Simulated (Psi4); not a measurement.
## Interaction calculation of Si₂H₆F₂ (part 1 of 2)

Si₂H₆F₂, SMILES F[SiH3].F[SiH3], computed with SAPT0/heavy-aug-cc-pVDZ, RHF (Psi4 1.11).

The geometry comes from this level: GFN2-xTB.

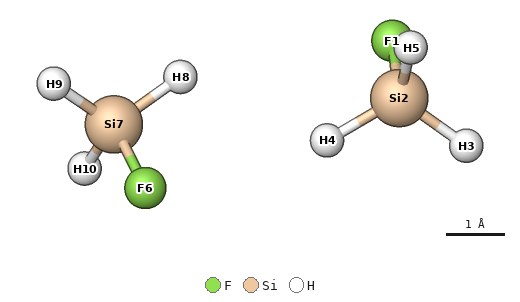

**Figure 1.** The structure (ball-and-stick view, seen at a tilt; atoms are numbered from 1 in the order of the input). Bond lengths as drawn: F–Si 1.61 Å and H–Si 1.45 Å.

**The input (calc.in)**
```
memory 1600 MB

molecule dimer {
  0 1
  F     -2.122160     1.736890    -0.290290
  Si    -0.959350     1.862480    -1.395450
  H     -1.661660     1.907010    -2.668680
  H     -0.136050     0.679570    -1.217670
  H     -0.281040     3.109290    -1.076040
  --
  0 1
  F      1.754980    -1.670220     0.015710
  Si     0.983190    -1.868900     1.413000
  H     -0.046530    -0.843750     1.424580
  H      2.005350    -1.685820     2.431820
  H      0.463260    -3.226550     1.362990
  symmetry c1
  no_reorient
  no_com
}

set basis heavy-aug-cc-pVDZ
set scf_type df
set freeze_core true

result, w = energy("sapt0", return_wfn=True)
```

Command:
```bash
psi4 calc.in calc.out -n 1
```

**Output**
```
Psi4 1.11 release

   => Loading Basis Set <=

    Name: HEAVY-AUG-CC-PVDZ
    Role: ORBITAL
    Keyword: BASIS

   => Loading Basis Set <=

    Name: HEAVY-AUG-CC-PVDZ
    Role: ORBITAL
    Keyword: BASIS

  //>>>>>>>>>>>>>>>>>>>>>>>>>>>>>>>>>>>//
  //              Dimer HF             //
  //<<<<<<<<<<<<<<<<<<<<<<<<<<<<<<<<<<<//

   => Loading Basis Set <=

    Name: HEAVY-AUG-CC-PVDZ
    Role: ORBITAL
    Keyword: BASIS

         ---------------------------------------------------------
                                   SCF
                              RHF Reference
                        1 Threads,   1525 MiB Core
         ---------------------------------------------------------

  ==> Geometry <==

    Molecular point group: c1
    Full point group: C1

    Geometry (in Angstrom), charge = 0, multiplicity = 1:

       Center              X                  Y                   Z               Mass
    ------------   -----------------  -----------------  -----------------  -----------------
         F           -2.122160000000     1.736890000000    -0.290290000000    18.998403162730
         SI          -0.959350000000     1.862480000000    -1.395450000000    27.976926534650
         H           -1.661660000000     1.907010000000    -2.668680000000     1.007825032230
         H           -0.136050000000     0.679570000000    -1.217670000000     1.007825032230
         H           -0.281040000000     3.109290000000    -1.076040000000     1.007825032230
         F            1.754980000000    -1.670220000000     0.015710000000    18.998403162730
         SI           0.983190000000    -1.868900000000     1.413000000000    27.976926534650
         H           -0.046530000000    -0.843750000000     1.424580000000     1.007825032230
         H            2.005350000000    -1.685820000000     2.431820000000     1.007825032230
         H            0.463260000000    -3.226550000000     1.362990000000     1.007825032230

  Running in c1 symmetry.

  Rotational constants: A =      0.24177  B =      0.02783  C =      0.02547 [cm^-1]
  Rotational constants: A =   7248.03097  B =    834.36573  C =    763.43873 [MHz]
  Nuclear repulsion =  198.545445008925299

  Charge       = 0
  Multiplicity = 1
  Electrons    = 52
  Nalpha       = 26
  Nbeta        = 26

  ==> Algorithm <==

  SCF Algorithm Type is DF.
  DIIS enabled.
  MOM disabled.
  Fractional occupation disabled.
  Guess Type is SAD.
  Energy threshold   = 1.00e-08
  Density threshold  = 1.00e-08
  Integral threshold = 1.00e-12

  ==> Primary Basis <==

  Basis Set: HEAVY-AUG-CC-PVDZ
    Blend: HEAVY-AUG-CC-PVDZ
    Number of shells: 58
    Number of basis functions: 130
    Number of Cartesian functions: 138
    Spherical Harmonics?: true
    Max angular momentum: 2

   => Loading Basis Set <=

    Name: (HEAVY-AUG-CC-PVDZ AUX)
    Role: JKFIT
    Keyword: DF_BASIS_SCF

  ==> Integral Setup <==

  DFHelper Memory: AOs need 0.072 GiB; user supplied 1.118 GiB.
  SCF_SUBTYPE=INCORE selected. In-core MEM_DF algorithm will be used.
  Using in-core AOs.

  ==> MemDFJK: Density-Fitted J/K Matrices <==

    J tasked:                   Yes
    K tasked:                   Yes
    wK tasked:                   No
    Memory [MiB]:              1144
    Algorithm:                 Core
    Schwarz Cutoff:           1E-12
    Mask sparsity (%):       6.0355
    Fitting Condition:        1E-10

   => Auxiliary Basis Set <=

  Basis Set: (HEAVY-AUG-CC-PVDZ AUX)
    Blend: HEAVY-AUG-CC-PVDZ-JKFIT
    Number of shells: 190
    Number of basis functions: 566
    Number of Cartesian functions: 652
    Spherical Harmonics?: true
    Max angular momentum: 3

  Minimum eigenvalue in the overlap matrix is 1.3769522491E-03.
  Reciprocal condition number of the overlap matrix is 2.3973114478E-04.
    Using symmetric orthogonalization.

  ==> Pre-Iterations <==

  SCF Guess: Superposition of Atomic Densities via on-the-fly atomic UHF (no occupation information).

   -------------------------
    Irrep   Nso     Nmo
   -------------------------
     A        130     130
   -------------------------
    Total     130     130
   -------------------------

  ==> Iterations <==

                           Total Energy        Delta E     RMS |[F,P]|

   @DF-RHF iter SAD:  -779.03383338856634   -7.79034e+02   0.00000e+00
   @DF-RHF iter   1:  -780.25771028950953   -1.22388e+00   3.44194e-03 DIIS/ADIIS
   @DF-RHF iter   2:  -780.32192869044309   -6.42184e-02   2.23169e-03 DIIS/ADIIS
   @DF-RHF iter   3:  -780.34833914484466   -2.64105e-02   2.21709e-04 DIIS/ADIIS
   @DF-RHF iter   4:  -780.34933495584482   -9.95811e-04   2.55222e-05 DIIS
   @DF-RHF iter   5:  -780.34935264901685   -1.76932e-05   4.71243e-06 DIIS
   @DF-RHF iter   6:  -780.34935324271612   -5.93699e-07   7.74217e-07 DIIS
   @DF-RHF iter   7:  -780.34935325673655   -1.40204e-08   1.56774e-07 DIIS
   @DF-RHF iter   8:  -780.34935325721585   -4.79304e-10   3.66227e-08 DIIS
   @DF-RHF iter   9:  -780.34935325723575   -1.98952e-11   1.71030e-08 DIIS
   @DF-RHF iter  10:  -780.34935325723893   -3.18323e-12   3.22282e-09 DIIS
  Energy and wave function converged.

  ==> Post-Iterations <==

    Orbital Energies [Eh]
    ---------------------

    Doubly Occupied:

       1A    -68.831694     2A    -68.829198     3A    -26.287695
       4A    -26.285212     5A     -6.175999     6A     -6.173544
       7A     -4.283395     8A     -4.281759     9A     -4.281725
      10A     -4.280937    11A     -4.279309    12A     -4.279260
      13A     -1.581597    14A     -1.579020    15A     -0.778101
      16A     -0.775656    17A     -0.661289    18A     -0.660405
      19A     -0.657956    20A     -0.657659    21A     -0.635288
      22A     -0.632125    23A     -0.498982    24A     -0.495793
      25A     -0.493495    26A     -0.492280

    Virtual:

      27A      0.046603    28A      0.056407    29A      0.059276
      30A      0.060155    31A      0.066267    32A      0.079405
      33A      0.081480    34A      0.124522    35A      0.149565
      36A      0.154537    37A      0.157125    38A      0.176879
      39A      0.188997    40A      0.193833    41A      0.216075
      42A      0.223599    43A      0.252402    44A      0.255677
      45A      0.266432    46A      0.281916    47A      0.290519
      48A      0.308337    49A      0.326247    50A      0.329940
      51A      0.340237    52A      0.362205    53A      0.378239
      54A      0.384300    55A      0.388218    56A      0.392891
      57A      0.409763    58A      0.434292    59A      0.468204
      60A      0.480830    61A      0.498236    62A      0.502803
      63A      0.512892    64A      0.546903    65A      0.603714
      66A      0.626108    67A      0.642416    68A      0.651168
      69A      0.666640    70A      0.681903    71A      0.712782
      72A      0.718777    73A      0.738117    74A      0.749518
      75A      0.794654    76A      0.809420    77A      0.827981
      78A      0.842207    79A      1.148567    80A      1.170056
      81A      1.222987    82A      1.237229    83A      1.246149
      84A      1.249338    85A      1.390502    86A      1.393954
      87A      1.396360    88A      1.400318    89A      1.460743
      90A      1.465707    91A      1.500863    92A      1.503486
      93A      1.506515    94A      1.527620    95A      1.572638
      96A      1.583810    97A      1.660539    98A      1.663205
      99A      1.685226   100A      1.697760   101A      1.756032
     102A      1.776511   103A      1.884839   104A      1.886857
     105A      1.892483   106A      1.902657   107A      2.029159
     108A      2.032472   109A      2.044172   110A      2.050207
     111A      2.154763   112A      2.165583   113A      2.221069
     114A      2.244394   115A      2.427487   116A      2.431068
     117A      2.440924   118A      2.462085   119A      3.069382
     120A      3.071954   121A      4.912851   122A      4.914665
     123A      4.919041   124A      4.921492   125A      5.036071
     126A      5.036690   127A      5.039037   128A      5.041387
     129A      5.091367   130A      5.093670

    Final Occupation by Irrep:
              A
    DOCC [    26 ]
    NA   [    26 ]
    NB   [    26 ]

  @DF-RHF Final Energy:  -780.34935325723893

   => Energetics <=

    Nuclear Repulsion Energy =            198.5454450089252987
    One-Electron Energy =               -1480.0508507061692853
    Two-Electron Energy =                 501.1560524400050554
    Total Energy =                       -780.3493532572389313

Computation Completed

Properties will be evaluated at   0.000000,   0.000000,   0.000000 [a0]

Properties computed using the SCF density matrix

 Multipole Moments:

 ------------------------------------------------------------------------------------
     Multipole            Electronic (a.u.)      Nuclear  (a.u.)        Total (a.u.)
 ------------------------------------------------------------------------------------

 L = 1.  Multiply by 2.5417464519 to convert [e a0] to [Debye]
 Dipole X            :          5.1518905           -4.9653121            0.1865784
 Dipole Y            :         -0.9049279            0.8501878           -0.0547401
 Dipole Z            :          3.8550903           -3.7199637            0.1351266
 Magnitude           :                                                    0.2367851

 ------------------------------------------------------------------------------------

	total time  =          3 seconds =       0.05 minutes

  //>>>>>>>>>>>>>>>>>>>>>>>>>>>>>>>>>>>//
  //            Monomer A HF           //
  //<<<<<<<<<<<<<<<<<<<<<<<<<<<<<<<<<<<//

  ==> Geometry <==

    Molecular point group: c1
    Full point group: C1

    Geometry (in Angstrom), charge = 0, multiplicity = 1:

       Center              X                  Y                   Z               Mass
    ------------   -----------------  -----------------  -----------------  -----------------
         F           -2.122160000000     1.736890000000    -0.290290000000    18.998403162730
         SI          -0.959350000000     1.862480000000    -1.395450000000    27.976926534650
         H           -1.661660000000     1.907010000000    -2.668680000000     1.007825032230
         H           -0.136050000000     0.679570000000    -1.217670000000     1.007825032230
         H           -0.281040000000     3.109290000000    -1.076040000000     1.007825032230
      Gh(F)           1.754980000000    -1.670220000000     0.015710000000    18.998403162730
      Gh(SI)          0.983190000000    -1.868900000000     1.413000000000    27.976926534650
      Gh(H)          -0.046530000000    -0.843750000000     1.424580000000     1.007825032230
      Gh(H)           2.005350000000    -1.685820000000     2.431820000000     1.007825032230
      Gh(H)           0.463260000000    -3.226550000000     1.362990000000     1.007825032230

  Running in c1 symmetry.

  Rotational constants: A =      0.24177  B =      0.02783  C =      0.02547 [cm^-1]
  Rotational constants: A =   7248.03097  B =    834.36573  C =    763.43873 [MHz]
  Nuclear repulsion =   63.255577800683554

  Charge       = 0
  Multiplicity = 1
  Electrons    = 26
  Nalpha       = 13
  Nbeta        = 13

  ==> Iterations <==

                           Total Energy        Delta E     RMS |[F,P]|

   @DF-RHF iter SAD:  -389.50969240219933   -3.89510e+02   0.00000e+00
   @DF-RHF iter   1:  -390.12869065281598   -6.18998e-01   2.43930e-03 DIIS/ADIIS
   @DF-RHF iter   2:  -390.16068845322570   -3.19978e-02   1.58882e-03 DIIS/ADIIS
   @DF-RHF iter   3:  -390.17407586135977   -1.33874e-02   1.53571e-04 DIIS/ADIIS
   @DF-RHF iter   4:  -390.17456767253395   -4.91811e-04   1.82107e-05 DIIS
   @DF-RHF iter   5:  -390.17457670660019   -9.03407e-06   3.32836e-06 DIIS
   @DF-RHF iter   6:  -390.17457700631650   -2.99716e-07   5.26969e-07 DIIS
   @DF-RHF iter   7:  -390.17457701278460   -6.46810e-09   1.04098e-07 DIIS
   @DF-RHF iter   8:  -390.17457701299691   -2.12310e-10   2.12018e-08 DIIS
   @DF-RHF iter   9:  -390.17457701300543   -8.52651e-12   3.88870e-09 DIIS
  Energy and wave function converged.

  ==> Post-Iterations <==

    Final Occupation by Irrep:
              A
    DOCC [    13 ]
    NA   [    13 ]
    NB   [    13 ]

  @DF-RHF Final Energy:  -390.17457701300543

   => Energetics <=

    Nuclear Repulsion Energy =             63.2555778006835538
    One-Electron Energy =                -667.9746463546885025
    Two-Electron Energy =                 214.5444915409994735
    Total Energy =                       -390.1745770130054325

Computation Completed

Properties will be evaluated at   0.000000,   0.000000,   0.000000 [a0]

Properties computed using the SCF density matrix

 Multipole Moments:

 ------------------------------------------------------------------------------------
     Multipole            Electronic (a.u.)      Nuclear  (a.u.)        Total (a.u.)
```

Run time: the Psi4 run behind this (10 atoms in its input) needed 11 s of wall time on one thread of AMD EPYC 7B13 (Zen 3). The host was shared, so the time is rough.
